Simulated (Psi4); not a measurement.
C₃H₅Br, SMILES C=CCBr, geometry in Å:

```xyz
9

C     -0.2299     1.3323    -0.4081
C      0.4151     0.1695    -0.3639
C      0.1967    -0.8508     0.6844
Br    -0.5706    -2.4983    -0.0917
H     -0.0249     2.0638    -1.1880
H     -0.9854     1.5949     0.3338
H      1.1562    -0.0735    -1.1281
H     -0.5111    -0.5264     1.4505
H      1.1272    -1.1828     1.1513
```

Unscaled harmonic wavenumbers and double-harmonic intensities, PBE0/pcseg-1 (dispersion D4) in Psi4, at a geometry relaxed at this level, isolated molecule.

Predict the infrared spectrum.

Answer. The most intense lines lie at 958.1 cm⁻¹ (52.0 km/mol), 715.9 cm⁻¹ (41.0 km/mol) and 1229.6 cm⁻¹ (39.0 km/mol). It has no imaginary mode, so it is a minimum.

| cm⁻¹ | km/mol |
| --- | --- |
| 104.9 | 0.2 |
| 253.6 | 5.4 |
| 392.6 | 0.4 |
| 548.0 | 10.2 |
| 715.9 | 41.0 |
| 877.0 | 4.0 |
| 958.1 | 52.0 |
| 961.6 | 5.1 |
| 1026.2 | 15.7 |
| 1095.1 | 3.3 |
| 1221.4 | 0.2 |
| 1229.6 | 39.0 |
| 1321.9 | 1.1 |
| 1433.0 | 7.9 |
| 1476.6 | 9.2 |
| 1733.4 | 1.7 |
| 3127.1 | 6.0 |
| 3170.7 | 2.8 |
| 3189.9 | 1.2 |
| 3208.9 | 1.2 |
| 3270.4 | 3.7 |

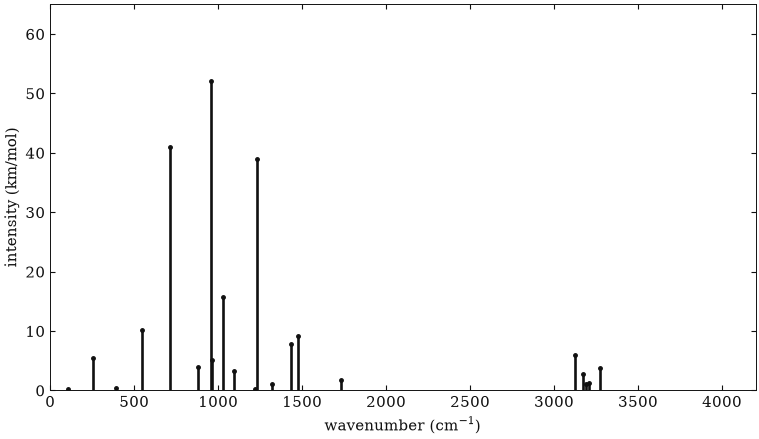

Known limits of this run: double-zeta basis; one conformer of a flexible molecule.

The Psi4 run behind this (9 atoms in its input) needed 4.8 min of wall time on one thread of Intel Xeon 6975P-C (Granite Rapids). The host was shared with other jobs, which can slow a run.
